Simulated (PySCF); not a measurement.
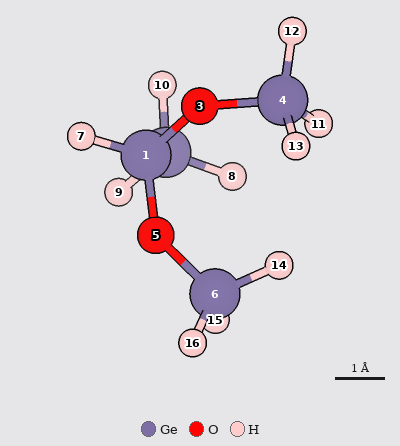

*The starting structure (ball-and-stick view, seen at a tilt; atoms are numbered from 1 in the order of the input). Sticks mark near contacts.*

**Geometry relaxation of Ge$_{4}$H$_{10}$O$_{2}$ (part 1 of 2)**

System: Ge$_{4}$H$_{10}$O$_{2}$.
Method: PBE0-D3(BJ)/def2-SVP geometry optimisation, gas phase (PySCF 2.14.0).

### Input
```
{"job": {"xc": "PBE0", "basis": "def2-SVP", "d3": "d3bj", "grid": 2, "kind": "geom", "shake": 0.01}, "charge": 0, "multiplicity": 1}
Ge     0.056017     0.708819     1.220976
Ge     0.205208     2.396445    -0.491888
O      1.377302    -0.370946     1.103724
Ge     2.035664    -1.577089     0.018147
O     -1.446387    -0.205185     1.015591
Ge    -2.216546    -1.037921    -0.286711
H      0.016326     1.054525     2.698795
H      0.158397     1.808207    -1.877710
H     -0.893648     3.423161    -0.421623
H      1.495595     3.166080    -0.434682
H      1.791783    -1.117834    -1.391531
H      3.457207    -1.658126     0.395371
H      1.234372    -2.850585     0.267309
H     -1.235350    -1.950122    -0.948909
H     -2.736260    -0.025565    -1.255351
H     -3.311133    -1.775182     0.410637
```

The first line tells a small driver script what to run in PySCF; the rest is the geometry in Å.

Machine: 1 CPU thread, shared host.

Command:
```bash
OMP_NUM_THREADS=1 python <driver script> task.json out
```

### What the program printed
```
step   0  E = -8462.16166823  max force = 0.023772
step   1  E = -8462.17199790  max force = 0.012542
step   2  E = -8462.17405050  max force = 0.005516
step   3  E = -8462.17418322  max force = 0.001410
step   4  E = -8462.17424398  max force = 0.001225
step   5  E = -8462.17428643  max force = 0.002015
step   6  E = -8462.17433531  max force = 0.002003
step   7  E = -8462.17437132  max force = 0.001103
step   8  E = -8462.17439415  max force = 0.000488
step   9  E = -8462.17440921  max force = 0.000621
step  10  E = -8462.17442129  max force = 0.000647
step  11  E = -8462.17443793  max force = 0.000357
step  12  E = -8462.17445444  max force = 0.000580
step  13  E = -8462.17447455  max force = 0.000915
step  14  E = -8462.17450464  max force = 0.001417
step  15  E = -8462.17460678  max force = 0.001969
step  16  E = -8462.17465757  max force = 0.001107
step  17  E = -8462.17472110  max force = 0.000726
step  18  E = -8462.17474421  max force = 0.000914
step  19  E = -8462.17478749  max force = 0.000956
step  20  E = -8462.17480664  max force = 0.000929
step  21  E = -8462.17483588  max force = 0.001140
step  22  E = -8462.17486562  max force = 0.001619
step  23  E = -8462.17490519  max force = 0.001372
step  24  E = -8462.17493882  max force = 0.000623
step  25  E = -8462.17496882  max force = 0.000626
step  26  E = -8462.17499105  max force = 0.000828
step  27  E = -8462.17500471  max force = 0.000762
step  28  E = -8462.17501287  max force = 0.000361
optimisation converged
```

### Trajectory as extended XYZ (Å, eV, eV/Å), 29 frames, from step=0 to step=28
```
16
Properties=species:S:1:pos:R:3:forces:R:3 step=0 energy=-230267.14772
Ge    0.0560    0.7088    1.2210   -1.2224   0.5670   0.2922
Ge    0.2052    2.3965   -0.4919    0.0090   0.0060   0.1471
O     1.3773   -0.3710    1.1037    1.1205  -0.4260   0.2585
Ge    2.0357   -1.5771    0.0181   -0.9670  -0.3068   0.0380
O    -1.4464   -0.2052    1.0156    0.6026   0.6890   0.9159
Ge   -2.2165   -1.0379   -0.2867   -0.3564  -0.2142  -0.1600
H     0.0163    1.0545    2.6988    0.0130   0.4209   0.2531
H     0.1584    1.8082   -1.8777   -0.0813  -0.4494  -0.5225
H    -0.8937    3.4232   -0.4216   -0.5552   0.3421   0.1441
H     1.4956    3.1661   -0.4347    0.6559   0.2744   0.1747
H     1.7918   -1.1178   -1.3915    0.0224   0.2143  -0.7589
H     3.4572   -1.6581    0.3954    1.2068  -0.2061   0.1738
H     1.2344   -2.8506    0.2673    0.0351  -0.3390   0.0114
H    -1.2353   -1.9501   -0.9489    0.5624  -0.5992  -0.4609
H    -2.7363   -0.0256   -1.2553   -0.3524   0.5572  -0.6752
H    -3.3111   -1.7752    0.4106   -0.6931  -0.5301   0.1688
16
Properties=species:S:1:pos:R:3:forces:R:3 step=1 energy=-230267.42880
Ge    0.0299    0.8144    1.2626    0.6450  -0.3414   0.0434
Ge    0.2142    2.4998   -0.4910   -0.0022   0.1076  -0.1577
O     1.4550   -0.2928    1.1596   -0.5299   0.3225  -0.0427
Ge    2.0560   -1.5223    0.0155   -0.0505   0.1049   0.0226
O    -1.4654   -0.1090    1.0583   -0.3729  -0.4078  -0.5145
Ge   -2.2687   -0.9753   -0.3117    0.2189   0.2445   0.3513
H     0.0163    1.3495    2.7232    0.0097  -0.1597  -0.2885
H     0.1396    1.8084   -1.8826    0.0117   0.1049   0.2178
H    -0.9559    3.5188   -0.3852    0.1908  -0.1670  -0.0170
H     1.5612    3.2657   -0.3895   -0.2042  -0.1239  -0.0038
H     1.8423   -1.0340   -1.4500    0.0087  -0.0622   0.2331
H     3.5659   -1.6770    0.3239   -0.1989   0.0237  -0.0465
H     1.3066   -2.8616    0.2471    0.0761   0.1803  -0.0298
H    -1.2416   -1.9204   -1.0035   -0.1513   0.1706   0.1351
H    -2.8035    0.0708   -1.3349    0.1137  -0.1640   0.1998
H    -3.4320   -1.7831    0.3230    0.2355   0.1669  -0.1023
16
Properties=species:S:1:pos:R:3:forces:R:3 step=2 energy=-230267.48466
Ge    0.0311    0.8092    1.2668    0.2837  -0.0646  -0.0756
Ge    0.2162    2.4767   -0.4934   -0.0245  -0.0019  -0.0191
O     1.4362   -0.2806    1.1707   -0.1672   0.1639   0.1004
Ge    2.0004   -1.4995    0.0145    0.0286  -0.0277  -0.0485
O    -1.4561   -0.1233    1.0606   -0.1588  -0.1542  -0.0831
Ge   -2.2144   -0.9734   -0.3110    0.0884   0.1160   0.1336
H     0.0146    1.3298    2.7104   -0.0138  -0.0009   0.0253
H     0.1487    1.7814   -1.8666    0.0023  -0.0047   0.0012
H    -0.9435    3.4848   -0.3998   -0.0014   0.0037  -0.0032
H     1.5499    3.2362   -0.3906    0.0091  -0.0051   0.0111
H     1.7519   -0.9981   -1.4253   -0.0098   0.0072   0.0015
H     3.5047   -1.6689    0.2813   -0.0072   0.0015  -0.0061
H     1.2447   -2.8194    0.2516   -0.0076  -0.0112   0.0045
H    -1.1691   -1.8892   -0.9789   -0.0071  -0.0071  -0.0137
H    -2.7294    0.0723   -1.3191   -0.0018  -0.0005  -0.0172
H    -3.3660   -1.7862    0.2936   -0.0128  -0.0144  -0.0112
16
Properties=species:S:1:pos:R:3:forces:R:3 step=3 energy=-230267.48827
Ge    0.0358    0.8053    1.2729    0.0644   0.0250  -0.0394
Ge    0.2149    2.4642   -0.4958   -0.0201   0.0010  -0.0051
O     1.4380   -0.2754    1.1825   -0.0119   0.0253   0.0725
Ge    1.9926   -1.4949    0.0198    0.0048  -0.0336  -0.0471
O    -1.4523   -0.1336    1.0659   -0.0275  -0.0549   0.0313
Ge   -2.2040   -0.9633   -0.3137    0.0099   0.0467   0.0191
H     0.0124    1.3268    2.7170   -0.0155   0.0044   0.0086
H     0.1543    1.7598   -1.8641    0.0024  -0.0072  -0.0067
H    -0.9476    3.4693   -0.4117   -0.0046   0.0065  -0.0030
H     1.5468    3.2259   -0.3910    0.0121   0.0011   0.0058
H     1.7183   -0.9930   -1.4147   -0.0048   0.0060  -0.0040
H     3.5005   -1.6585    0.2628    0.0062   0.0034   0.0023
H     1.2438   -2.8171    0.2687   -0.0005  -0.0005   0.0058
H    -1.1576   -1.8650   -0.9981    0.0051  -0.0156  -0.0155
H    -2.7222    0.0937   -1.3082   -0.0057   0.0054  -0.0201
H    -3.3538   -1.7921    0.2725   -0.0142  -0.0129  -0.0047
16
Properties=species:S:1:pos:R:3:forces:R:3 step=4 energy=-230267.48992
Ge    0.0411    0.7999    1.2801   -0.0595   0.0532  -0.0246
Ge    0.2112    2.4497   -0.4990   -0.0034   0.0017   0.0012
O     1.4449   -0.2740    1.1973    0.0543  -0.0467   0.0371
Ge    1.9927   -1.4937    0.0277   -0.0113  -0.0033  -0.0237
O    -1.4466   -0.1459    1.0733    0.0410  -0.0164   0.0630
Ge   -2.1998   -0.9481   -0.3190   -0.0291   0.0052  -0.0463
H     0.0071    1.3251    2.7231   -0.0064   0.0062  -0.0030
H     0.1600    1.7342   -1.8622    0.0019  -0.0028  -0.0027
H    -0.9561    3.4503   -0.4265   -0.0011   0.0009  -0.0011
H     1.5406    3.2167   -0.3929    0.0034   0.0016  -0.0004
H     1.6939   -0.9924   -1.4022    0.0014   0.0003  -0.0010
H     3.5047   -1.6468    0.2504    0.0048   0.0029   0.0030
H     1.2543   -2.8190    0.2897    0.0006   0.0008   0.0035
H    -1.1559   -1.8337   -1.0303    0.0046  -0.0056  -0.0011
H    -2.7260    0.1255   -1.2931    0.0013   0.0020  -0.0044
H    -3.3464   -1.7958    0.2485   -0.0025  -0.0002   0.0006
16
Properties=species:S:1:pos:R:3:forces:R:3 step=5 energy=-230267.49108
Ge    0.0442    0.7939    1.2874   -0.1036   0.0455  -0.0163
Ge    0.2074    2.4330   -0.5032    0.0129   0.0002   0.0031
O     1.4521   -0.2752    1.2147    0.0601  -0.0608   0.0108
Ge    1.9951   -1.4915    0.0365   -0.0165   0.0188   0.0026
O    -1.4401   -0.1611    1.0816    0.0643  -0.0068   0.0570
Ge   -2.1978   -0.9323   -0.3257   -0.0380  -0.0125  -0.0644
H    -0.0011    1.3255    2.7280    0.0047   0.0070  -0.0085
H     0.1668    1.7053   -1.8605    0.0008   0.0015   0.0002
H    -0.9658    3.4276   -0.4438    0.0001  -0.0024   0.0008
H     1.5331    3.2072   -0.3969   -0.0038   0.0010  -0.0036
H     1.6798   -0.9873   -1.3889    0.0042  -0.0033   0.0000
H     3.5099   -1.6367    0.2453    0.0016   0.0002   0.0012
H     1.2644   -2.8198    0.3047    0.0014   0.0011  -0.0008
H    -1.1565   -1.8005   -1.0635    0.0018   0.0024   0.0088
H    -2.7305    0.1610   -1.2751    0.0058  -0.0001   0.0055
H    -3.3411   -1.7969    0.2244    0.0042   0.0082   0.0036
16
Properties=species:S:1:pos:R:3:forces:R:3 step=6 energy=-230267.49241
Ge    0.0445    0.7840    1.2965   -0.1030   0.0187  -0.0052
Ge    0.2032    2.4064   -0.5107    0.0238  -0.0028   0.0018
O     1.4602   -0.2786    1.2417    0.0340  -0.0440  -0.0167
Ge    2.0013   -1.4850    0.0500   -0.0119   0.0312   0.0285
O    -1.4313   -0.1866    1.0929    0.0637  -0.0083   0.0280
Ge   -2.1988   -0.9116   -0.3352   -0.0295  -0.0157  -0.0502
H    -0.0147    1.3281    2.7318    0.0147   0.0083  -0.0092
H     0.1786    1.6622   -1.8597   -0.0010   0.0062   0.0018
H    -0.9788    3.3914   -0.4707    0.0004  -0.0036   0.0023
H     1.5224    3.1922   -0.4046   -0.0080   0.0001  -0.0037
H     1.6759   -0.9709   -1.3695    0.0043  -0.0045   0.0002
H     3.5181   -1.6242    0.2493   -0.0020  -0.0031  -0.0006
H     1.2771   -2.8175    0.3140    0.0010  -0.0001  -0.0051
H    -1.1623   -1.7562   -1.1075   -0.0008   0.0069   0.0138
H    -2.7363    0.2119   -1.2464    0.0078  -0.0019   0.0098
H    -3.3391   -1.7939    0.1928    0.0065   0.0126   0.0045
16
Properties=species:S:1:pos:R:3:forces:R:3 step=7 energy=-230267.49339
Ge    0.0407    0.7746    1.3020   -0.0567  -0.0045   0.0058
Ge    0.2004    2.3828   -0.5187    0.0190  -0.0054  -0.0015
O     1.4642   -0.2819    1.2652   -0.0007  -0.0109  -0.0302
Ge    2.0097   -1.4762    0.0629   -0.0021   0.0227   0.0339
O    -1.4242   -0.2123    1.1009    0.0395  -0.0142  -0.0038
Ge   -2.2031   -0.8971   -0.3430   -0.0109  -0.0062  -0.0154
H    -0.0272    1.3326    2.7313    0.0142   0.0083  -0.0057
H     0.1896    1.6277   -1.8617   -0.0021   0.0077   0.0013
H    -0.9889    3.3593   -0.4940    0.0001  -0.0020   0.0023
H     1.5132    3.1788   -0.4113   -0.0063  -0.0006  -0.0001
H     1.6885   -0.9492   -1.3528    0.0018  -0.0027   0.0004
H     3.5263   -1.6157    0.2643   -0.0034  -0.0040  -0.0003
H     1.2865   -2.8122    0.3112    0.0000  -0.0008  -0.0055
H    -1.1728   -1.7260   -1.1399   -0.0017   0.0051   0.0106
H    -2.7383    0.2530   -1.2214    0.0060  -0.0023   0.0059
H    -3.3446   -1.7863    0.1697    0.0034   0.0099   0.0023
16
Properties=species:S:1:pos:R:3:forces:R:3 step=8 energy=-230267.49401
Ge    0.0355    0.7699    1.3018   -0.0006  -0.0123   0.0105
Ge    0.1985    2.3729   -0.5236    0.0050  -0.0055  -0.0037
O     1.4636   -0.2827    1.2752   -0.0201   0.0168  -0.0251
Ge    2.0163   -1.4704    0.0708    0.0044   0.0040   0.0203
O    -1.4207   -0.2280    1.1030    0.0091  -0.0188  -0.0185
Ge   -2.2069   -0.8944   -0.3469    0.0041   0.0059   0.0137
H    -0.0327    1.3378    2.7271    0.0048   0.0054  -0.0014
H     0.1936    1.6177   -1.8663   -0.0013   0.0052  -0.0004
H    -0.9942    3.3455   -0.5032    0.0001   0.0003   0.0011
H     1.5076    3.1738   -0.4131   -0.0015  -0.0009   0.0034
H     1.7079   -0.9355   -1.3449   -0.0002   0.0003   0.0005
H     3.5310   -1.6150    0.2824   -0.0026  -0.0024   0.0013
H     1.2892   -2.8072    0.3035   -0.0010  -0.0007  -0.0028
H    -1.1820   -1.7237   -1.1493   -0.0014   0.0001   0.0033
H    -2.7324    0.2686   -1.2134    0.0027  -0.0012  -0.0011
H    -3.3546   -1.7771    0.1617   -0.0013   0.0039  -0.0010
16
Properties=species:S:1:pos:R:3:forces:R:3 step=9 energy=-230267.49442
Ge    0.0314    0.7689    1.2986    0.0319  -0.0075   0.0092
Ge    0.1958    2.3727   -0.5259   -0.0071  -0.0030  -0.0042
O     1.4619   -0.2807    1.2754   -0.0190   0.0282  -0.0115
Ge    2.0208   -1.4681    0.0751    0.0052  -0.0125   0.0018
O    -1.4189   -0.2359    1.1016   -0.0111  -0.0185  -0.0154
Ge   -2.2083   -0.8986   -0.3484    0.0092   0.0122   0.0234
H    -0.0339    1.3428    2.7216   -0.0053   0.0010   0.0018
H     0.1923    1.6237   -1.8718    0.0005   0.0013  -0.0014
H    -0.9978    3.3442   -0.5028    0.0002   0.0017  -0.0004
H     1.5033    3.1751   -0.4107    0.0026  -0.0007   0.0042
H     1.7256   -0.9311   -1.3428   -0.0007   0.0022   0.0006
H     3.5332   -1.6185    0.2983   -0.0007  -0.0001   0.0027
H     1.2882   -2.8037    0.2980   -0.0013   0.0002   0.0004
H    -1.1886   -1.7405   -1.1435   -0.0006  -0.0040  -0.0024
H    -2.7185    0.2678   -1.2192    0.0004   0.0003  -0.0060
H    -3.3666   -1.7661    0.1613   -0.0042  -0.0009  -0.0029
16
Properties=species:S:1:pos:R:3:forces:R:3 step=10 energy=-230267.49475
Ge    0.0290    0.7687    1.2954    0.0333   0.0007   0.0062
Ge    0.1916    2.3745   -0.5276   -0.0117   0.0000  -0.0023
O     1.4617   -0.2767    1.2733   -0.0063   0.0250  -0.0020
Ge    2.0248   -1.4672    0.0788    0.0020  -0.0187  -0.0084
O    -1.4168   -0.2422    1.0997   -0.0147  -0.0127  -0.0056
Ge   -2.2078   -0.9030   -0.3498    0.0060   0.0107   0.0162
H    -0.0359    1.3463    2.7170   -0.0100  -0.0027   0.0032
H     0.1905    1.6321   -1.8769    0.0021  -0.0018  -0.0012
H    -1.0031    3.3447   -0.5014    0.0004   0.0019  -0.0015
H     1.4976    3.1785   -0.4065    0.0040  -0.0002   0.0027
H     1.7382   -0.9317   -1.3415   -0.0001   0.0023   0.0007
H     3.5354   -1.6211    0.3107    0.0007   0.0014   0.0029
H     1.2880   -2.8011    0.2986   -0.0009   0.0008   0.0024
H    -1.1949   -1.7622   -1.1346    0.0000  -0.0053  -0.0040
H    -2.6988    0.2646   -1.2298   -0.0001   0.0010  -0.0065
H    -3.3798   -1.7521    0.1594   -0.0046  -0.0026  -0.0027
16
Properties=species:S:1:pos:R:3:forces:R:3 step=11 energy=-230267.49520
Ge    0.0267    0.7683    1.2913    0.0117   0.0098   0.0020
Ge    0.1836    2.3769   -0.5298   -0.0104   0.0042   0.0019
O     1.4643   -0.2685    1.2708    0.0147   0.0125   0.0054
Ge    2.0306   -1.4666    0.0857   -0.0047  -0.0184  -0.0128
O    -1.4122   -0.2531    1.0967   -0.0076  -0.0011   0.0059
Ge   -2.2052   -0.9080   -0.3535   -0.0016   0.0035  -0.0006
H    -0.0421    1.3496    2.7114   -0.0101  -0.0068   0.0036
H     0.1898    1.6425   -1.8833    0.0037  -0.0048  -0.0002
H    -1.0143    3.3433   -0.5018    0.0006   0.0008  -0.0026
H     1.4862    3.1851   -0.3988    0.0033   0.0006  -0.0006
H     1.7505   -0.9376   -1.3384    0.0010   0.0013   0.0007
H     3.5397   -1.6217    0.3256    0.0020   0.0025   0.0021
H     1.2907   -2.7982    0.3086   -0.0001   0.0014   0.0035
H    -1.2052   -1.7964   -1.1223    0.0002  -0.0044  -0.0026
H    -2.6621    0.2624   -1.2487    0.0003   0.0011  -0.0041
H    -3.4011   -1.7259    0.1513   -0.0030  -0.0022  -0.0013
16
Properties=species:S:1:pos:R:3:forces:R:3 step=12 energy=-230267.49565
Ge    0.0249    0.7681    1.2881   -0.0165   0.0133  -0.0006
Ge    0.1742    2.3796   -0.5314   -0.0027   0.0068   0.0061
O     1.4696   -0.2574    1.2691    0.0298  -0.0007   0.0070
Ge    2.0357   -1.4668    0.0949   -0.0110  -0.0100  -0.0080
O    -1.4058   -0.2659    1.0925    0.0043   0.0091   0.0095
Ge   -2.2003   -0.9118   -0.3604   -0.0088  -0.0052  -0.0154
H    -0.0524    1.3506    2.7074   -0.0051  -0.0088   0.0029
H     0.1929    1.6507   -1.8877    0.0043  -0.0061   0.0011
H    -1.0291    3.3392   -0.5055    0.0001  -0.0008  -0.0034
H     1.4714    3.1950   -0.3894    0.0004   0.0011  -0.0035
H     1.7536   -0.9503   -1.3335    0.0018  -0.0005   0.0005
H     3.5449   -1.6180    0.3359    0.0020   0.0023   0.0004
H     1.2964   -2.7965    0.3308    0.0007   0.0010   0.0029
H    -1.2164   -1.8334   -1.1110    0.0001  -0.0017   0.0006
H    -2.6161    0.2619   -1.2717    0.0010   0.0007  -0.0002
H    -3.4236   -1.6933    0.1368   -0.0005  -0.0004   0.0002
16
Properties=species:S:1:pos:R:3:forces:R:3 step=13 energy=-230267.49620
Ge    0.0225    0.7685    1.2849   -0.0470   0.0106  -0.0013
Ge    0.1629    2.3840   -0.5321    0.0084   0.0074   0.0093
O     1.4786   -0.2399    1.2682    0.0379  -0.0126   0.0053
Ge    2.0393   -1.4676    0.1095   -0.0157   0.0027   0.0020
O    -1.3958   -0.2831    1.0844    0.0192   0.0179   0.0034
Ge   -2.1914   -0.9159   -0.3735   -0.0140  -0.0129  -0.0237
H    -0.0698    1.3487    2.7045    0.0035  -0.0085   0.0017
H     0.2039    1.6589   -1.8898    0.0040  -0.0057   0.0024
H    -1.0502    3.3315   -0.5148   -0.0007  -0.0030  -0.0039
H     1.4506    3.2123   -0.3749   -0.0034   0.0020  -0.0049
H     1.7438   -0.9748   -1.3246    0.0018  -0.0025   0.0002
H     3.5510   -1.6083    0.3416    0.0012   0.0011  -0.0016
H     1.3065   -2.7953    0.3739    0.0014   0.0000   0.0012
H    -1.2308   -1.8808   -1.0994    0.0000   0.0020   0.0045
H    -2.5510    0.2614   -1.3047    0.0013  -0.0004   0.0042
H    -3.4501   -1.6475    0.1117    0.0021   0.0018   0.0013
16
Properties=species:S:1:pos:R:3:forces:R:3 step=14 energy=-230267.49701
Ge    0.0180    0.7705    1.2803   -0.0729   0.0009   0.0003
Ge    0.1489    2.3934   -0.5310    0.0219   0.0056   0.0110
O     1.4931   -0.2102    1.2677    0.0382  -0.0216   0.0006
Ge    2.0403   -1.4696    0.1354   -0.0185   0.0186   0.0147
O    -1.3789   -0.3089    1.0667    0.0356   0.0250  -0.0136
Ge   -2.1759   -0.9226   -0.3989   -0.0165  -0.0185  -0.0214
H    -0.0995    1.3420    2.7017    0.0137  -0.0049   0.0001
H     0.2317    1.6716   -1.8885    0.0027  -0.0036   0.0034
H    -1.0818    3.3180   -0.5345   -0.0025  -0.0051  -0.0044
H     1.4181    3.2452   -0.3483   -0.0082   0.0030  -0.0038
H     1.7123   -1.0224   -1.3065    0.0008  -0.0044  -0.0001
H     3.5575   -1.5896    0.3416   -0.0007  -0.0011  -0.0031
H     1.3238   -2.7938    0.4556    0.0018  -0.0019  -0.0013
H    -1.2534   -1.9504   -1.0868    0.0001   0.0062   0.0081
H    -2.4510    0.2560   -1.3575    0.0006  -0.0015   0.0082
H    -3.4833   -1.5773    0.0681    0.0039   0.0032   0.0012
```

Timing: the PBE0-D3(BJ)/def2-SVP geometry optimisation behind this (16 atoms in its input) needed 20 min of wall time on one thread of Arm Neoverse V2, with a peak memory of 1.4 GiB. The machine was shared with other jobs.
